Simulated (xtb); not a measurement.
**C$_{3}$H$_{10}$Sn: geometry relaxation (part 3 of 4)**

C$_{3}$H$_{10}$Sn, SMILES C[CH2][SnH2][CH3]; GFN1-xTB (xtb 6.7.1). The geometry comes from this level: GFN2-xTB.

Geometry of the input (Å):
```
C  -0.7276  2.2414  -0.0136
C  -0.9326  0.7410  0.0423
Sn 0.9171  -0.4159  -0.0480
C  0.5633  -2.5540  0.0315
H  -1.6896  2.7487  0.0331
H  -0.1209  2.5843  0.8201
H  -0.2324  2.5342  -0.9347
H  -1.4487  0.4716  0.9627
H  -1.5653  0.4228  -0.7850
H  1.7785  -0.0326  -1.4400
H  1.9540  0.0357  1.1961
H  1.4993  -3.0950  -0.0259
H  0.0682  -2.8201  0.9580
H  -0.0633  -2.8620  -0.7967
```

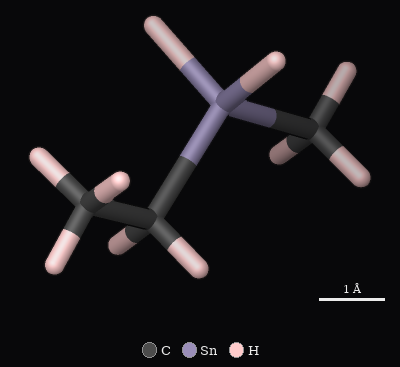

*The structure as given in the input (stick view, seen at a tilt). Sticks mark near contacts.*

## The program's output, continued
```
 ANCopt (total)                0 d,  0 h,  0 min,  0.240 sec
 optimizer setup                ...        0 min,  0.000 sec (  0.053%)
 model hessian                  ...        0 min,  0.003 sec (  1.050%)
 ANC generation                 ...        0 min,  0.000 sec (  0.207%)
 coordinate transformation      ...        0 min,  0.000 sec (  0.055%)
 single point calculation       ...        0 min,  0.233 sec ( 97.055%)
 optimization log               ...        0 min,  0.001 sec (  0.500%)
 hessian update                 ...        0 min,  0.000 sec (  0.057%)
 rational function              ...        0 min,  0.002 sec (  0.737%)

================
 final structure:
================
14
 xtb: 6.7.1
C           -0.68248997289196        2.22905707197393       -0.01560268469593
C           -0.97350407570643        0.73639978597250        0.04488246776896
Sn           0.86038428590180       -0.41403139123937       -0.04492182480842
C            0.57727002814044       -2.55962985921893        0.03051977844531
H           -1.61527528319934        2.79675027570848        0.03061814826252
H           -0.05260725839109        2.53512414232885        0.81961464097133
H           -0.16949804862550        2.48651004936945       -0.94219612624745
H           -1.50495286910246        0.50089821339369        0.96488147082169
H           -1.62071019978482        0.45266855504390       -0.78271664833994
H            1.70468321152296       -0.01543175829518       -1.45001033163823
H            1.87970053301502        0.05522642876641        1.21476478918866
H            1.53926999532433       -3.05716336767555       -0.02460702089674
H            0.09086798736256       -2.85048543519304        0.95471326173276
H           -0.03313833356565       -2.89588271093520       -0.79993992056446

 Bond Distances (Angstroems)
 ---------------------------
C1-C2=1.5220         C1-H5=1.0929         C1-H6=1.0900         C1-H7=1.0900         C2-C1=1.5220         C2-Sn3=2.1667
C2-H8=1.0883         C2-H9=1.0883         Sn3-C2=2.1667        Sn3-C4=2.1655        Sn3-H10=1.6870       Sn3-H11=1.6870
C4-Sn3=2.1655        C4-H12=1.0844        C4-H13=1.0841        C4-H14=1.0841        H5-C1=1.0929         H6-C1=1.0900
H7-C1=1.0900         H8-C2=1.0883         H9-C2=1.0883         H10-Sn3=1.6870       H11-Sn3=1.6870       H12-C4=1.0844
H13-C4=1.0841        H14-C4=1.0841
 C  H  Rav=1.0878 sigma=0.0030  Rmin=1.0841  Rmax=1.0929     8
 C  C  Rav=1.5220 sigma=0.0000  Rmin=1.5220  Rmax=1.5220     1
 Sn H  Rav=1.6870 sigma=0.0000  Rmin=1.6870  Rmax=1.6870     2
 Sn C  Rav=2.1661 sigma=0.0006  Rmin=2.1655  Rmax=2.1667     2

 selected bond angles (degree)
 --------------------
H5-C1-C2=110.15                H6-C1-C2=110.82                H6-C1-H5=108.36                H7-C1-C2=110.82
H7-C1-H5=108.36                H7-C1-H6=108.25                Sn3-C2-C1=110.93               H8-C2-C1=109.83
H8-C2-Sn3=109.48               H9-C2-C1=109.83                H9-C2-Sn3=109.48               H9-C2-H8=107.22
C4-Sn3-C2=114.45               H10-Sn3-C2=109.43              H10-Sn3-C4=109.18              H11-Sn3-C2=109.44
H11-Sn3-C4=109.18              H11-Sn3-H10=104.70             H12-C4-Sn3=109.68              H13-C4-Sn3=110.74
H13-C4-H12=108.56              H14-C4-Sn3=110.75              H14-C4-H12=108.56              H14-C4-H13=108.49

 selected dihedral angles (degree)
 ---------------------------------
Sn3-C2-C1-H5=180.00           Sn3-C2-C1-H6=299.90           Sn3-C2-C1-H7= 60.10           H8-C2-C1-H5=301.17
H8-C2-C1-H6= 61.07            H8-C2-C1-H7=181.26            H9-C2-C1-H5= 58.85            H9-C2-C1-H6=178.75
H9-C2-C1-H7=298.95            C4-Sn3-C2-C1=180.07           C4-Sn3-C2-H8= 58.71           C4-Sn3-C2-H9=301.44
H10-Sn3-C2-C1=302.97          H10-Sn3-C2-H8=181.60          H10-Sn3-C2-H9= 64.34          H11-Sn3-C2-C1= 57.17
H11-Sn3-C2-H8=295.80          H11-Sn3-C2-H9=178.53          H12-C4-Sn3-C2=179.71          H12-C4-Sn3-H10= 56.68
H12-C4-Sn3-H11=302.75         H13-C4-Sn3-C2=299.50          H13-C4-Sn3-H10=176.47         H13-C4-Sn3-H11= 62.55
H14-C4-Sn3-C2= 59.91          H14-C4-Sn3-H10=296.88         H14-C4-Sn3-H11=182.95
           -------------------------------------------------
          |                Final Singlepoint                |
           -------------------------------------------------

          ...................................................
          :                      SETUP                      :
          :.................................................:
          :  # basis functions                  42          :
          :  # atomic orbitals                  41          :
          :  # shells                           29          :
          :  # electrons                        26          :
          :  # halogen bonds                     0          :
          :  max. iterations                   250          :
          :  Hamiltonian                  GFN1-xTB          :
          :  restarted?                      false          :
          :  GBSA solvation                  false          :
          :  PC potential                    false          :
          :  electronic temp.          300.0000000     K    :
          :  accuracy                    1.0000000          :
          :  -> integral cutoff          0.2500000E+02      :
          :  -> integral neglect         0.1000000E-07      :
          :  -> SCF convergence          0.1000000E-05 Eh   :
          :  -> wf. convergence          0.2000000E-04 e    :
          :  Broyden damping             0.4000000          :
          :  net charge                          0          :
          :  unpaired electrons                  0          :
          ...................................................

 iter      E             dE          RMSdq      gap      omega  full diag
   1    -14.3602292 -0.143602E+02  0.138E-05    5.91       0.0  T
   2    -14.3602292 -0.250466E-12  0.841E-06    5.91    3178.9  T
   3    -14.3602292 -0.408562E-13  0.191E-06    5.91   13971.6  T

   *** convergence criteria satisfied after 3 iterations ***

         #    Occupation            Energy/Eh            Energy/eV
      -------------------------------------------------------------
         1        2.0000           -0.9335214             -25.4024
       ...           ...                  ...                  ...
         7        2.0000           -0.5128945             -13.9566
         8        2.0000           -0.5118587             -13.9284
         9        2.0000           -0.4936408             -13.4327
        10        2.0000           -0.4803687             -13.0715
        11        2.0000           -0.4671223             -12.7110
        12        2.0000           -0.4502709             -12.2525
        13        2.0000           -0.4253383             -11.5740 (HOMO)
        14                         -0.2080590              -5.6616 (LUMO)
        15                         -0.1724683              -4.6931
        16                         -0.1467803              -3.9941
        17                         -0.1289236              -3.5082
        18                         -0.1132902              -3.0828
       ...                                ...                  ...
        41                          1.2674028              34.4878
      -------------------------------------------------------------
                  HL-Gap            0.2172793 Eh            5.9125 eV
             Fermi-level           -0.3166986 Eh           -8.6178 eV

 SCC (total)                   0 d,  0 h,  0 min,  0.012 sec
 SCC setup                      ...        0 min,  0.000 sec (  0.748%)
 Dispersion                     ...        0 min,  0.000 sec (  0.358%)
 classical contributions        ...        0 min,  0.000 sec (  0.156%)
 integral evaluation            ...        0 min,  0.003 sec ( 27.297%)
 iterations                     ...        0 min,  0.001 sec (  9.720%)
 molecular gradient             ...        0 min,  0.007 sec ( 60.452%)
 printout                       ...        0 min,  0.000 sec (  1.158%)

         :::::::::::::::::::::::::::::::::::::::::::::::::::::
         ::                     SUMMARY                     ::
         :::::::::::::::::::::::::::::::::::::::::::::::::::::
         :: total energy             -14.199034301257 Eh    ::
         :: gradient norm              0.000036239964 Eh/a0 ::
         :: HOMO-LUMO gap              5.912471588652 eV    ::
         ::.................................................::
         :: SCC energy               -14.360229211455 Eh    ::
         :: -> electrostatic           0.001023101804 Eh    ::
         :: repulsion energy           0.165487717919 Eh    ::
         :: dispersion energy         -0.004292807721 Eh    ::
         :: halogen bond corr.         0.000000000000 Eh    ::
         :: add. restraining           0.000000000000 Eh    ::
         :: total charge              -0.000000000000 e     ::
         :::::::::::::::::::::::::::::::::::::::::::::::::::::

           -------------------------------------------------
          |                Numerical Hessian                |
           -------------------------------------------------
step length          :   0.00500
SCC accuracy         :   0.30000
Hessian scale factor :   1.00000
frozen atoms in %    :   0.00000    0
RMS gradient         :   0.00004
estimated CPU  time      0.02 min

writing file <hessian>.

 projected vibrational frequencies (cm⁻¹)
eigval :       -0.00    -0.00     0.00     0.00     0.00     0.00
eigval :       35.06    76.44    90.80   188.85   213.27   308.16
eigval :      482.72   492.00   519.04   569.15   680.61   730.45
eigval :      744.90   750.27   947.20   985.77  1069.94  1227.85
eigval :     1227.97  1273.26  1399.78  1447.35  1450.29  1452.98
eigval :     1482.73  1485.99  1784.54  1896.76  3021.69  3047.67
eigval :     3062.88  3067.37  3069.01  3081.49  3115.23  3117.91
           -------------------------------------------------
          |                Property Printout                |
           -------------------------------------------------

    * Orbital Energies and Occupations

         #    Occupation            Energy/Eh            Energy/eV
      -------------------------------------------------------------
         1        2.0000           -0.9335214             -25.4024
         2        2.0000           -0.6386555             -17.3787
         3        2.0000           -0.6141031             -16.7106
         4        2.0000           -0.5973743             -16.2554
         5        2.0000           -0.5414249             -14.7329
         6        2.0000           -0.5238384             -14.2544
         7        2.0000           -0.5128945             -13.9566
         8        2.0000           -0.5118587             -13.9284
         9        2.0000           -0.4936408             -13.4327
        10        2.0000           -0.4803687             -13.0715
        11        2.0000           -0.4671223             -12.7110
        12        2.0000           -0.4502709             -12.2525
        13        2.0000           -0.4253383             -11.5740 (HOMO)
        14                         -0.2080590              -5.6616 (LUMO)
        15                         -0.1724683              -4.6931
        16                         -0.1467803              -3.9941
        17                         -0.1289236              -3.5082
        18                         -0.1132902              -3.0828
        19                         -0.0943883              -2.5684
        20                         -0.0914115              -2.4874
        21                         -0.0886109              -2.4112
        22                         -0.0740189              -2.0142
        23                         -0.0647602              -1.7622
        24                         -0.0446816              -1.2158
       ...                                ...                  ...
        41                          1.2674028              34.4878
      -------------------------------------------------------------
                  HL-Gap            0.2172793 Eh            5.9125 eV
             Fermi-level           -0.3166986 Eh           -8.6178 eV

  Mulliken/CM5 charges         n(s)   n(p)   n(d)
     1C    -0.07785 -0.22854   1.008  3.070  0.000
     2C    -0.08735 -0.19919   1.043  3.045  0.000
     3Sn    0.09701 -0.01031   1.902  1.959  0.042
     4C    -0.14279 -0.29398   1.020  3.123  0.000
     5H     0.02624  0.07721   0.974  0.000  0.000
     6H     0.02235  0.07462   0.978  0.000  0.000
     7H     0.02235  0.07462   0.978  0.000  0.000
     8H     0.02540  0.08060   0.975  0.000  0.000
     9H     0.02540  0.08060   0.975  0.000  0.000
    10H    -0.00503  0.04437   1.005  0.000  0.000
    11H    -0.00503  0.04437   1.005  0.000  0.000
    12H     0.03331  0.08546   0.967  0.000  0.000
    13H     0.03298  0.08508   0.967  0.000  0.000
    14H     0.03299  0.08508   0.967  0.000  0.000

Wiberg/Mayer (AO) data.
largest (>0.10) Wiberg bond orders for each atom

 ---------------------------------------------------------------------------
     #   Z sym  total        # sym  WBO       # sym  WBO       # sym  WBO
 ---------------------------------------------------------------------------
     1   6 C    3.997 --     2 C    1.032     6 H    0.994     7 H    0.994
                             5 H    0.980
     2   6 C    3.995 --     1 C    1.032     9 H    0.990     8 H    0.990
                             3 Sn   0.667     4 C    0.124
     3  50 Sn   2.816 --    10 H    0.736    11 H    0.736     4 C    0.696
                             2 C    0.667
     4   6 C    3.989 --    13 H    0.994    14 H    0.994    12 H    0.992
                             3 Sn   0.696     2 C    0.124
     5   1 H    1.004 --     1 C    0.980
     6   1 H    1.005 --     1 C    0.994
     7   1 H    1.005 --     1 C    0.994
     8   1 H    1.004 --     2 C    0.990
     9   1 H    1.004 --     2 C    0.990
    10   1 H    1.001 --     3 Sn   0.736
    11   1 H    1.001 --     3 Sn   0.736
    12   1 H    0.999 --     4 C    0.992
    13   1 H    1.000 --     4 C    0.994
    14   1 H    1.000 --     4 C    0.994
 ---------------------------------------------------------------------------

Topologies differ in total number of bonds
Writing topology from bond orders to xtbtopo.mol

 dipole moment from electron density (au)
     X       Y       Z
  -0.3391  -0.1024   0.0250  total (Debye):    0.902

           -------------------------------------------------
          |                Geometry Summary                 |
           -------------------------------------------------

      molecular mass/u    :      164.8217278
   center of mass at/Å    :        0.5424035      -0.2685789      -0.0280889
  moments of inertia/u·Å² :        0.5041376E+02   0.2436169E+03   0.2774775E+03
rotational constants/cm⁻¹ :        0.3343856E+00   0.6919730E-01   0.6075315E-01

 * 13 selected distances
```

Time and hardware: the xtb run behind this (14 atoms in its input) took 1.6 s on one thread of Intel Xeon Platinum 8259CL (Skylake/Cascade Lake). Command: `xtb --gfn 1 --ohess vtight --input xcontrol -P 1 -- input.xyz > xtb.out`. The host was shared with other jobs, which can slow a run.
